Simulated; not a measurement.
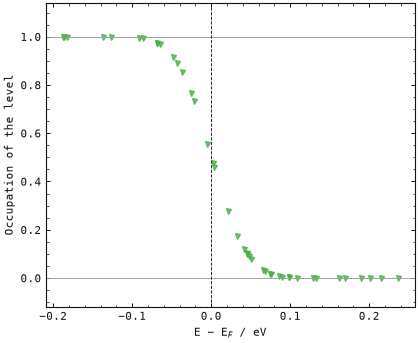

Occupations of the one-electron levels of the k mesh against their energy, from a run on LaSi2Ir2, space group I4/mmm, 5 atoms in the cell, with the program.

Name the smearing function and its width.

Answer. Gaussian smearing with a width of 0.05 eV. The occupations stay between 0 and 1 and die off fast, as an error function; the slope at the Fermi level is 1/(√π × width).

Run time: the run behind this (5 atoms in its input) took 2.7 s on 8 threads of Arm Neoverse V2, with a peak memory of 0.64 GiB. The host was shared, so the time is rough. The program was a development build.
